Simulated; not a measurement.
# Ag3O: one candidate structure

Aim: relax Ag3O from this start, TiAl3 (D0_22) type (I4/mmm, No. 139), and see where it ends.

Computed with an electronic-structure code (DFT PBE, scalar-relativistic, plane waves, PAW, unless a step's input says otherwise).

1 further run of the same task is left out (set aside as unsound or not needed).

## (1) The starting structure

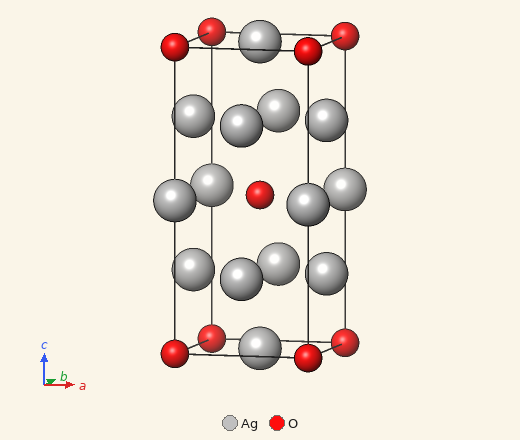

The starting structure, seen slightly off an axis (silver light grey, oxygen red). Atoms on the faces are drawn again on the opposite ones. The cell drawn here is the conventional one.

Coordinates:

```
CELL_PARAMETERS angstrom
-1.89518 1.89518 4.23338
1.89518 -1.89518 4.23338
1.89518 1.89518 -4.23338
ATOMIC_POSITIONS crystal
Ag 0.50000 0.50000 0.00000
Ag 0.25000 0.75000 0.50000
Ag 0.75000 0.25000 0.50000
O 0.00000 0.00000 0.00000
```

## (2) Probe: one point at the start

input.yaml

```yaml
crystal:
  lattice:
    - [-1.895177182, 1.895177182, 4.233382796]
    - [1.895177182, -1.895177182, 4.233382796]
    - [1.895177182, 1.895177182, -4.233382796]
  atoms:
    - { symbol: Ag, position: [0.5, 0.5, 0.0] }
    - { symbol: Ag, position: [0.25, 0.75, 0.5] }
    - { symbol: Ag, position: [0.75, 0.25, 0.5] }
    - { symbol: O, position: [0.0, 0.0, 0.0] }
basis:
  ecutwfc: 420
kpoints:
  mp_grid: { grid: [6, 6, 6] }
hamiltonian:
  xc: pbe
scf:
  occupations: { method: gaussian, width: 0.1 }
  lower_state_search: "off"
output:
  forces: true
  stress: true
  eigenvalues: true
```

Run with:

```sh
> dft run input.yaml --threads 1 --pin off --max-ram 2560MiB --backend cpu --events-out ev --progress --plain --runs-dir out
```

Output, shortened:

```text
[...]
SCF converged after 6 iterations
Free energy (F): -23335.503331 eV
[...]
E sigma→0 (E₀):  -23335.499089 eV
Entropy (-TS):   -0.008485 eV (-2.121 meV/atom)
Fermi energy:    14.529911 eV
[...]
--- Forces (eV/Å), atoms counted from 1 ---
  atom   1  Ag     0.00000000     0.00000000    -0.00000000
  atom   2  Ag     0.00000000     0.00000000     0.00000000
  atom   3  Ag    -0.00000000    -0.00000000    -0.00000000
  atom   4  O     -0.00000000     0.00000000     0.00000000
[...]
--- Stress (GPa, compression-positive) ---
        5.813859       0.000000       0.000000
        0.000000       5.813859       0.000000
        0.000000       0.000000      -0.108982
  P = ⅓ Tr σ = 3.8396 GPa (38.396 kbar)
--- Band table (eV; the first three rows and the last of 30) ---
[...]
```

Wall time 1.6 s (1 thread of Intel Xeon 6975P-C (Granite Rapids), shared host); peak memory 0.41 GiB.

The probe gives pressure 3.8 GPa, largest force 0.00 eV/Å, gap on this mesh none (metal). By this gap the next run takes a mesh of 18×18×18.

## (3) The relaxation

input.yaml: that of step 2 with these lines changed.

```diff
@@ -13,3 +13,3 @@
 kpoints:
-  mp_grid: { grid: [6, 6, 6] }
+  mp_grid: { grid: [18, 18, 18] }
 hamiltonian:
@@ -18,3 +18,2 @@
   occupations: { method: gaussian, width: 0.1 }
-  lower_state_search: "off"
 output:
@@ -23 +22,6 @@
   eigenvalues: true
+relax:
+  adjacent_minimum: "off"
+  f_tol: 0.01
+  max_steps: 80
+  cell: { stress_tol: 0.05 }
```

Run with:

```sh
> dft run input.yaml --threads 1 --pin off --max-ram 2560MiB --backend cpu --events-out ev --progress --plain --runs-dir out
```

Output:

```text
Warning: RAYON_NUM_THREADS=1 ignored (pool sized by the plan → 1); use --threads N
Engine: dft, x86_64-unknown-linux-gnu
Pseudopotentials: kind: paw
Pseudopotential: Ag, paw, valence charge 19, recommended cutoff 420 eV (normal), Ag.paw
Pseudopotential: O, paw, valence charge 6, recommended cutoff 420 eV (normal), O.paw
Functional definition: PBE
  parameter kappa = 0.804
  parameter beta = 0.06672455060314922
  exchange = pbe_x(kappa = kappa, mu = beta*pi^2/3)
  correlation = pbe_c(beta = beta)
Crystal: 4 atoms, lattice volume = 60.820 Å³
Basis set: ecut = 420 eV, 1203 PW (Γ), exchange–correlation on 72×72×72 points (8 copies of the dense FFT grid, shifted against one another)
Bands: 38, of which v1, the nominal top of the filled ones, is band 32 counted from 1 (31 counted from 0)
Symmetry: 16 space group operations
Space group: I4/mmm (ITA 139), of the structure as read, at distance tolerance 3.9e-5 Å
k-points: 480 of 5832
Non-local potential: Ag, projectors of the file, l = 0: 3, l = 1: 2, l = 2: 2, l = 3: 1
Non-local potential: O, projectors of the file, l = 0: 2, l = 1: 2, l = 2: 1
PAW form: soft (Blöchl's): semilocal exchange-correlation on the pseudo side does not see the compensation charge
PAW one-centre angular grid: Ag, 590 points (default); XC on 64 Gauss nodes
PAW one-centre angular grid: O, 110 points (default); XC on 64 Gauss nodes
Initial density: superposition of atomic densities (neutral atoms: chi_scale 0, normalization atom), corrected by the library's trained network
Initial wavefunctions: pseudopotential atomic-orbital guess
Functional: x = pbe(κ = 0.804, μ = 0.2195149727645171), c = pbe(β = 0.06672455060314922)
SCF iter   1: F=—  HF=-23335.503046 eV  |F-HF|=—  |Δ(HF+E_count)|=         —  Δρ=3.67e-3  dr2=4.29e-3  ethr=1.77e-3  ⟨swp⟩=5.8  Hψ=60818  notcnv=0  defer=58
preconditioner: auto → Kerker (q_TF=auto, 2.744 Å⁻¹)  [metal: Δε(μ)=0.004 eV  Ē_g=10.430 eV  σ=0.100 eV  W_gap=0.02  n_scr=14 (ndim 8)  ℏωp=29.7 eV  f_vac=0.000  D(μ)=1.34/eV (n_scr^D=10)]
SCF iter   2: F=—  HF=-23335.503715 eV  |F-HF|=—  |Δ(HF+E_count)|=   6.69e-4  Δρ=1.80e-3  dr2=1.20e-3  ethr=6.81e-6  ⟨swp⟩=2.2  Hψ=30275  notcnv=0  defer=87
SCF iter   3: F=—  HF=-23335.503562 eV  |F-HF|=—  |Δ(HF+E_count)|=   1.54e-4  Δρ=3.52e-4  dr2=1.34e-4  ethr=1.91e-6  ⟨swp⟩=2.0  Hψ=21156  notcnv=0  defer=87
SCF iter   4: F=—  HF=-23335.503540 eV  |F-HF|=—  |Δ(HF+E_count)|=   2.16e-5  Δρ=1.65e-4  dr2=3.37e-5  ethr=2.13e-7  ⟨swp⟩=2.4  Hψ=23852  notcnv=0  defer=87
SCF iter   5: F=—  HF=-23335.503527 eV  |F-HF|=—  |Δ(HF+E_count)|=   1.33e-5  Δρ=3.99e-5  dr2=1.97e-6  ethr=5.35e-8  ⟨swp⟩=2.5  Hψ=29135  notcnv=0  defer=87
SCF iter   6: F=—  HF=-23335.503526 eV  |F-HF|=—  |Δ(HF+E_count)|=   3.09e-7  Δρ=1.25e-5  dr2=1.07e-7  ethr=3.13e-9  ⟨swp⟩=2.1  Hψ=25536  notcnv=0  defer=87
SCF iter   7: F=-23335.503526 eV  HF=-23335.503526 eV  |F-HF|=7.00e-9  |Δ(HF+E_count)|=   1.01e-8  Δρ=5.17e-6  dr2=1.57e-8  ethr=1.59e-10  ⟨swp⟩=7.1  Hψ=61877  notcnv=0
SCF 1 converged in 7 iterations: F = -23335.503526 eV  dr2 = 1.57e-8
relax step   1: F+E_penalty+E_count = -23335.50352647 eV  Δ(F+E_penalty+E_count) = +0.000e0 eV  max|allowed force component| = 2.429e-17 eV/Å  Δτ_max = 0.0000 Å  P = +3.911 GPa  Ω = 60.820 Å³  (7 SCF iters, dr2 threshold 1.00e-7 eV, accepted)
Crystal: 4 atoms, lattice volume = 63.894 Å³
Basis set: ecut = 420 eV, 1265 PW (Γ), exchange–correlation on 72×72×72 points (8 copies of the dense FFT grid, shifted against one another)
Initial density: handed on by an earlier stage of this run
Initial wavefunctions: those handed on with the density
iter 1 solved again at ethr=2.51e-5 eV; its pass at ethr=3.10e-3 eV (dr2=1.58e-2 eV) is discarded
SCF iter   1: F=—  HF=-23335.578924 eV  |F-HF|=—  |Δ(HF+E_count)|=         —  Δρ=4.22e-3  dr2=1.59e-2  ethr=2.51e-5  ⟨swp⟩=2.2  Hψ=90377  notcnv=0
preconditioner: auto → Kerker (q_TF=auto, 2.722 Å⁻¹)  [metal: Δε(μ)=0.001 eV  Ē_g=10.101 eV  σ=0.100 eV  W_gap=0.01  n_scr=14 (ndim 8)  ℏωp=29.0 eV  f_vac=0.000  D(μ)=1.25/eV (n_scr^D=10)]
SCF iter   2: F=—  HF=-23335.576931 eV  |F-HF|=—  |Δ(HF+E_count)|=   1.99e-3  Δρ=2.24e-3  dr2=5.97e-3  ethr=2.51e-5  ⟨swp⟩=1.0  Hψ=18240  notcnv=0
SCF iter   3: F=—  HF=-23335.575793 eV  |F-HF|=—  |Δ(HF+E_count)|=   1.14e-3  Δρ=6.16e-4  dr2=6.33e-4  ethr=9.47e-6  ⟨swp⟩=1.0  Hψ=18240  notcnv=0
SCF iter   4: F=—  HF=-23335.575607 eV  |F-HF|=—  |Δ(HF+E_count)|=   1.86e-4  Δρ=2.68e-4  dr2=9.75e-5  ethr=1.00e-6  ⟨swp⟩=2.1  Hψ=30552  notcnv=0
SCF iter   5: F=—  HF=-23335.575577 eV  |F-HF|=—  |Δ(HF+E_count)|=   3.00e-5  Δρ=8.71e-5  dr2=5.96e-6  ethr=1.55e-7  ⟨swp⟩=2.3  Hψ=26272  notcnv=0
SCF iter   6: F=-23335.575578 eV  HF=-23335.575578 eV  |F-HF|=3.54e-8  |Δ(HF+E_count)|=   6.28e-7  Δρ=1.89e-5  dr2=2.44e-7  ethr=6.35e-10  ⟨swp⟩=2.8  Hψ=67719  notcnv=0
SCF 2 converged in 6 iterations: F = -23335.575578 eV  dr2 = 2.44e-7
relax step   2: F+E_penalty+E_count = -23335.57557783 eV  Δ(F+E_penalty+E_count) = -7.205e-2 eV  max|allowed force component| = 2.949e-17 eV/Å  Δτ_max = 0.0000 Å  P = -1.728 GPa  Ω = 63.894 Å³  energy of the carried Pulay correction = -5.271e-3 eV  (6 SCF iters, dr2 threshold 4.00e-7 eV, accepted)
Crystal: 4 atoms, lattice volume = 63.077 Å³
Basis set: ecut = 420 eV, 1233 PW (Γ), exchange–correlation on 72×72×72 points (8 copies of the dense FFT grid, shifted against one another)
iter 1 solved again at ethr=1.71e-6 eV; its pass at ethr=3.10e-3 eV (dr2=1.08e-3 eV) is discarded
SCF iter   1: F=—  HF=-23335.606032 eV  |F-HF|=—  |Δ(HF+E_count)|=         —  Δρ=1.52e-3  dr2=1.06e-3  ethr=1.71e-6  ⟨swp⟩=2.0  Hψ=93492  notcnv=0
preconditioner: auto → Kerker (q_TF=auto, 2.728 Å⁻¹)  [metal: Δε(μ)=0.002 eV  Ē_g=10.184 eV  σ=0.100 eV  W_gap=0.01  n_scr=14 (ndim 8)  ℏωp=29.2 eV  f_vac=0.000  D(μ)=1.17/eV (n_scr^D=10)]
SCF iter   2: F=—  HF=-23335.605963 eV  |F-HF|=—  |Δ(HF+E_count)|=   6.90e-5  Δρ=8.72e-4  dr2=4.73e-4  ethr=1.69e-6  ⟨swp⟩=1.0  Hψ=18240  notcnv=0
SCF iter   3: F=—  HF=-23335.605900 eV  |F-HF|=—  |Δ(HF+E_count)|=   6.31e-5  Δρ=2.04e-4  dr2=6.05e-5  ethr=7.50e-7  ⟨swp⟩=1.1  Hψ=18343  notcnv=0
SCF iter   4: F=—  HF=-23335.605880 eV  |F-HF|=—  |Δ(HF+E_count)|=   1.96e-5  Δρ=9.09e-5  dr2=8.10e-6  ethr=9.60e-8  ⟨swp⟩=2.4  Hψ=28772  notcnv=0
SCF iter   5: F=—  HF=-23335.605879 eV  |F-HF|=—  |Δ(HF+E_count)|=   1.53e-6  Δρ=2.57e-5  dr2=4.32e-7  ethr=1.29e-8  ⟨swp⟩=2.4  Hψ=28657  notcnv=0
SCF iter   6: F=-23335.605879 eV  HF=-23335.605879 eV  |F-HF|=1.03e-8  |Δ(HF+E_count)|=   1.66e-7  Δρ=6.17e-6  dr2=3.15e-8  ethr=6.35e-10  ⟨swp⟩=4.8  Hψ=62626  notcnv=0
SCF 3 converged in 6 iterations: F = -23335.605879 eV  dr2 = 3.15e-8
relax step   3: F+E_penalty+E_count = -23335.60587899 eV  Δ(F+E_penalty+E_count) = -3.030e-2 eV  max|allowed force component| = 1.041e-17 eV/Å  Δτ_max = 0.0000 Å  P = -0.744 GPa  Ω = 63.077 Å³  energy of the carried Pulay correction = -4.059e-3 eV  (6 SCF iters, dr2 threshold 4.00e-7 eV, accepted)
[... 11 lines left out ...]
relax step   4: F+E_penalty+E_count = -23335.61965089 eV  Δ(F+E_penalty+E_count) = -1.377e-2 eV  max|allowed force component| = 3.469e-18 eV/Å  Δτ_max = 0.0000 Å  P = +0.441 GPa  Ω = 62.223 Å³  energy of the carried Pulay correction = -2.801e-3 eV  (6 SCF iters, dr2 threshold 4.00e-7 eV, accepted)
[... 12 lines left out ...]
relax step   5: F+E_penalty+E_count = -23335.61977234 eV  Δ(F+E_penalty+E_count) = -1.214e-4 eV  max|allowed force component| = 1.388e-17 eV/Å  Δτ_max = 0.0000 Å  P = +0.111 GPa  Ω = 62.415 Å³  energy of the carried Pulay correction = -3.131e-3 eV  (6 SCF iters, dr2 threshold 4.00e-7 eV, accepted)
[... 11 lines left out ...]
relax step   6: F+E_penalty+E_count = -23335.61970713 eV  Δ(F+E_penalty+E_count) = +6.521e-5 eV  max|allowed force component| = 1.041e-17 eV/Å  Δτ_max = 0.0000 Å  P = +0.001 GPa  Ω = 62.477 Å³  energy of the carried Pulay correction = -3.242e-3 eV  (6 SCF iters, dr2 threshold 4.58e-8 eV, accepted)
[... 10 lines left out ...]
relax step   7: F+E_penalty+E_count = -23335.63103062 eV  Δ(F+E_penalty+E_count) = -1.132e-2 eV  max|allowed force component| = 8.674e-18 eV/Å  Δτ_max = 0.0000 Å  P = +0.218 GPa  Ω = 62.477 Å³  stress off target by 3.68e-1 GPa  SCF on the basis re-selected at this cell (its energy is not comparable with the rows above)  (7 SCF iters)
[... 13 lines left out ...]
relax step   8: F+E_penalty+E_count = -23335.63208776 eV  Δ(F+E_penalty+E_count) = -1.057e-3 eV  max|allowed force component| = 6.939e-18 eV/Å  Δτ_max = 0.0000 Å  P = +0.056 GPa  Ω = 62.579 Å³  energy of the carried Pulay correction = -1.730e-4 eV  (6 SCF iters, dr2 threshold 3.39e-7 eV, accepted)
[... 11 lines left out ...]
relax step   9: F+E_penalty+E_count = -23335.63207363 eV  Δ(F+E_penalty+E_count) = +1.414e-5 eV  max|allowed force component| = 1.041e-17 eV/Å  Δτ_max = 0.0000 Å  P = +0.004 GPa  Ω = 62.612 Å³  energy of the carried Pulay correction = -2.293e-4 eV  (6 SCF iters, dr2 threshold 1.64e-8 eV, accepted)
Basis set: ecut = 420 eV, 1225 PW (Γ), exchange–correlation on 64×64×64 points (8 copies of the dense FFT grid, shifted against one another)
iter 1 solved again at ethr=8.61e-9 eV; its pass at ethr=3.10e-3 eV (dr2=5.43e-6 eV) is discarded
SCF iter   1: F=—  HF=-23335.632419 eV  |F-HF|=—  |Δ(HF+E_count)|=         —  Δρ=8.29e-5  dr2=4.21e-7  ethr=8.61e-9  ⟨swp⟩=3.3  Hψ=108439  notcnv=0
SCF iter   2: F=—  HF=-23335.632423 eV  |F-HF|=—  |Δ(HF+E_count)|=   4.93e-6  Δρ=4.27e-5  dr2=1.04e-7  ethr=6.69e-10  ⟨swp⟩=2.0  Hψ=27458  notcnv=0
SCF iter   3: F=—  HF=-23335.632426 eV  |F-HF|=—  |Δ(HF+E_count)|=   2.34e-6  Δρ=2.10e-6  dr2=8.23e-10  ethr=1.65e-10  ⟨swp⟩=2.0  Hψ=27629  notcnv=0
iter 4 did not close the SCF: its close was put off for the readings that it lacked (scf_convergence_deferred on its scf_iter line)
SCF iter   4: F=-23335.632426 eV  HF=-23335.632426 eV  |F-HF|=3.64e-12  |Δ(HF+E_count)|=   2.11e-9  Δρ=2.43e-7  dr2=1.67e-11  ethr=1.31e-12  ⟨swp⟩=2.0  Hψ=27623  notcnv=0
iter 5 did not close the SCF: its close was put off for the readings that it lacked (scf_convergence_deferred on its scf_iter line)
SCF iter   5: F=-23335.632426 eV  HF=-23335.632426 eV  |F-HF|=3.64e-12  |Δ(HF+E_count)|=  7.28e-12  Δρ=5.33e-8  dr2=1.77e-12  ethr=1.00e-12  ⟨swp⟩=1.0  Hψ=18240  notcnv=0
iter 6 did not close the SCF: its close was put off for the readings that it lacked (scf_convergence_deferred on its scf_iter line)
SCF iter   6: F=-23335.632426 eV  HF=-23335.632426 eV  |F-HF|=3.64e-12  |Δ(HF+E_count)|=    0.00e0  Δρ=1.78e-8  dr2=2.69e-13  ethr=1.00e-12  ⟨swp⟩=1.0  Hψ=18240  notcnv=0
iter 7 did not close the SCF: its close was put off for the readings that it lacked (scf_convergence_deferred on its scf_iter line)
SCF iter   7: F=-23335.632426 eV  HF=-23335.632426 eV  |F-HF|=3.64e-12  |Δ(HF+E_count)|=    0.00e0  Δρ=7.02e-9  dr2=6.48e-14  ethr=1.00e-12  ⟨swp⟩=1.0  Hψ=18240  notcnv=0
SCF iter   8: F=-23335.632426 eV  HF=-23335.632426 eV  |F-HF|=0.00e0  |Δ(HF+E_count)|=  3.64e-12  Δρ=1.95e-9  dr2=3.32e-15  ethr=1.00e-12  ⟨swp⟩=1.0  Hψ=38400  notcnv=0
SCF 10 converged in 8 iterations: F = -23335.632426 eV  dr2 = 3.32e-15
relax step  10: F+E_penalty+E_count = -23335.63242579 eV  Δ(F+E_penalty+E_count) = -3.522e-4 eV  max|allowed force component| = 5.204e-18 eV/Å  Δτ_max = 0.0000 Å  P = +0.005 GPa  Ω = 62.612 Å³  stress off target by 3.07e-2 GPa  SCF on the basis re-selected at this cell (its energy is not comparable with the rows above)  (8 SCF iters)
basis re-selected at this cell: Δ(F+E_penalty+E_count) = -3.522e-4 eV, ΔP = +0.001 GPa vs the last step (what re-selecting the basis moved, of the pressure what is left beyond the Pulay correction that the steps carried, after the strain that the cell walked since its last selection, with what the two solves' SCF thresholds leave and, on support functions, any second-order correction that the steps lacked; it is no measure of the basis error at this ecutwfc). The dense FFT grid was sized anew with the basis: this SCF ran on 32×32×32 points, the steps before it on 36×36×36, so part of this shift can come from that change (see relax.cell in the input reference). This SCF's stress stands 3.07e-2 GPa from its target on what of the cell is left free (relax.cell.stress_tol is 5.00e-2 GPa) and its largest allowed force component is 5.20e-18 eV/Å (relax.f_tol is 1.00e-2 eV/Å): within both
SCF converged after 8 iterations
Free energy (F): -23335.632426 eV
Harris-Foulkes:  -23335.632426 eV  (|F-HF|=0.00e0)
Internal energy: -23335.627637 eV  (E = F + TS)
E sigma→0 (E₀):  -23335.630031 eV
Entropy (-TS):   -0.004789 eV (-1.197 meV/atom)
Fermi energy:    13.993913 eV
--- Per-component energies (eV) ---
  E_band       = -809.744410
  E_kinetic    = 1752.011554
  E_local      = -7434.864400  (includes V_loc(G=0)·N_el)
  E_nonlocal   = 292.026341
  E_hartree    = 3324.522606
  E_xc         = -625.239861
  E_vxc        = -794.522341  (∫ρ·V_xc dr)
  E_paw        = -11865.772367  (= ΣΔE_a)
  E_vpaw       = -1273.443909  (= ΣTr[D̂ρ^β])
  E_aug_tail   = 0.003133  (compensation charges beyond the density's cutoff)
  E_ewald      = -8778.314641
  E_smearing   = -0.004789  (= −TS)
  E_closure    = 0.000000  (closes the sum)
  Σ components = -23335.632426   (vs F -23335.632426, Δ=0.00e0)
--- Forces (eV/Å), atoms counted from 1 ---
  atom   1  Ag    -0.00000000     0.00000000     0.00000000
  atom   2  Ag     0.00000000    -0.00000000     0.00000000
  atom   3  Ag     0.00000000     0.00000000     0.00000000
  atom   4  O     -0.00000000     0.00000000     0.00000000
  max |Σ_I F_I| component: 6.94e-18 eV/Å
--- Stress (GPa, compression-positive) ---
        0.023543       0.000000       0.000000
        0.000000       0.023543       0.000000
        0.000000       0.000000      -0.030693
  P = ⅓ Tr σ = 0.0055 GPa (0.055 kbar)
--- Band table (eV; the first three rows and the last of 480) ---
  k-point 0: bands = ["-77.2341", "-77.1814", "-77.1720", "-40.8531", "-40.7396", "-40.7396", "-40.7068", "-40.7068", "-40.6268", "-40.6266", "-40.6266", "-40.6119", "-2.4452", "8.2120", "8.7409", "8.7675", "9.3334", "9.3334", "9.5833", "9.5833", "9.7002", "9.9866", "10.9241", "11.1715", "11.1718", "11.4641", "11.5363", "11.5363", "12.0124", "12.3229", "13.0221", "13.0221", "19.8600", "20.6293", "20.6293", "22.5065", "22.5145", "22.8658"]
  k-point 1: bands = ["-77.2340", "-77.1813", "-77.1722", "-40.8535", "-40.7388", "-40.7367", "-40.7076", "-40.7073", "-40.6332", "-40.6292", "-40.6196", "-40.6123", "-2.4403", "8.2418", "8.7714", "8.7823", "9.2210", "9.3600", "9.5766", "9.5894", "9.8341", "9.9931", "10.9300", "11.1566", "11.1609", "11.3708", "11.4267", "11.5008", "11.9783", "12.4736", "13.0251", "13.0798", "19.4372", "20.3116", "21.0452", "22.1193", "22.4551", "23.3854"]
  k-point 2: bands = ["-77.2336", "-77.1811", "-77.1728", "-40.8547", "-40.7364", "-40.7285", "-40.7098", "-40.7086", "-40.6384", "-40.6364", "-40.6135", "-40.6123", "-2.4267", "8.3026", "8.8212", "8.8589", "9.1089", "9.4370", "9.5536", "9.6114", "10.0150", "10.0404", "10.9482", "11.0514", "11.1054", "11.1352", "11.3238", "11.3854", "11.9102", "12.7414", "13.0236", "13.2385", "18.8042", "19.7671", "21.4511", "21.6633", "22.1654", "23.4653"]
  k-point 479: bands = ["-77.2301", "-77.1854", "-77.1720", "-40.8238", "-40.7716", "-40.7716", "-40.6515", "-40.6515", "-40.6499", "-40.6499", "-40.6439", "-40.6249", "-2.3783", "8.3610", "8.4020", "8.8103", "8.8103", "9.0386", "9.1537", "10.5846", "10.6984", "10.6984", "10.7739", "10.7866", "11.3556", "11.8175", "11.8175", "11.8259", "12.0104", "12.0678", "12.0678", "13.4924", "14.7742", "19.3014", "19.3014", "21.2749", "25.5752", "27.7725"]
--- Relaxed structure (8 steps of the walk, 8 accepted, 2 SCFs on fresh bases) ---
  F+E_penalty+E_count = -23335.63242579 eV   max|allowed force component| = 5.204e-18 eV/Å   (the final SCF, on the basis selected at the relaxed cell)
  cell:  # Å, volume = 62.6123 Å³
    - [-2.022932071051214, 2.022932071051214, 3.8250498701282987]
    - [2.022932071051214, -2.022932071051214, 3.8250498701282987]
    - [2.022932071051214, 2.022932071051214, -3.8250498701282987]
  atoms:
    - { symbol: Ag, position: [0.49999999999999994, 0.49999999999999994, 6.1593175926878834e-33] }
    - { symbol: Ag, position: [0.25, 0.7499999999999999, 0.49999999999999994] }
    - { symbol: Ag, position: [0.7499999999999999, 0.25, 0.49999999999999994] }
    - { symbol: O, position: [-9.31212148056447e-34, -3.772379978849063e-33, -4.686254711581197e-33] }
```

Run time: 3.9 min. Hardware: 1 thread of Intel Xeon 6975P-C (Granite Rapids), shared host; peak memory 1 GiB.

Step by step:

```
step  energy from step 1 (eV/cell)  largest force component (eV/Å)  pressure (GPa)  volume (Å³)
   1                        0.0000                          0.0000            3.91        60.82
   2                       -0.0721                          0.0000           -1.73        63.89
   3                       -0.1024                          0.0000           -0.74        63.08
   4                       -0.1161                          0.0000            0.44        62.22
   5                       -0.1162                          0.0000            0.11        62.41
   6                       -0.1162                          0.0000            0.00        62.48
   7                       -0.1275                          0.0000            0.22        62.48
   8                       -0.1286                          0.0000            0.06        62.58
   9                       -0.1285                          0.0000            0.00        62.61
  10                       -0.1289                          0.0000            0.01        62.61
```

Step 1 is the start. Steps 7, 10 each repeat the geometry before them on a plane-wave basis chosen anew, so the energy can jump there without any move.

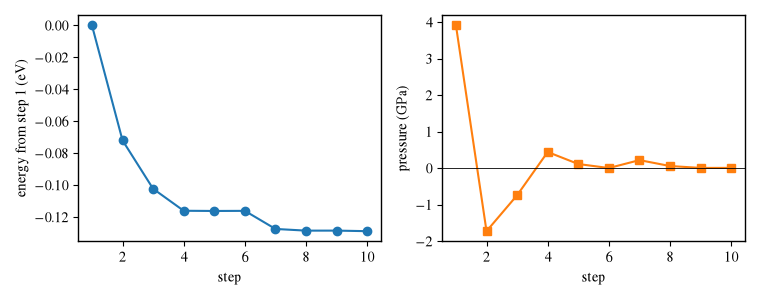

Energy and pressure along the relaxation.

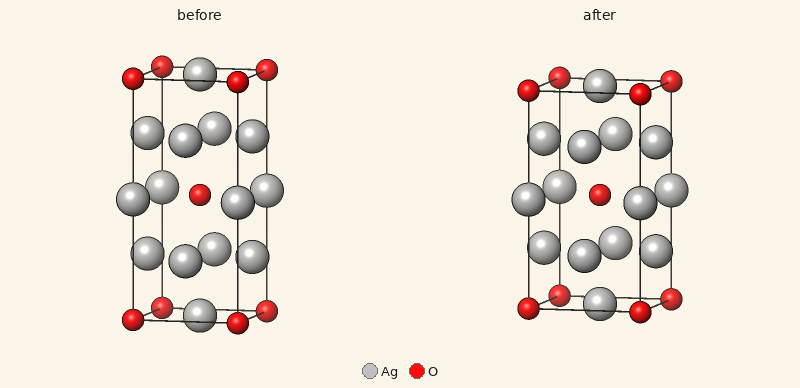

Before and after, at one scale.

Lengths and angles in the start's conventional setting:

|  | before | after | change |
| --- | --- | --- | --- |
| a (Å) | 3.790 | 4.046 | +6.7 % |
| b (Å) | 3.790 | 4.046 | +6.7 % |
| c (Å) | 8.467 | 7.650 | -9.6 % |
| volume (Å³/atom) | 15.21 | 15.65 | +2.9 % |
| shortest distance (Å) | 2.680 | 2.784 | +3.9 % |
| space group (0.01 Å) | I4/mmm | I4/mmm | same |

The run keeps the 16 symmetry operations of the start, so it could not have lowered the symmetry.

(Part 1 of 2 ends here.)
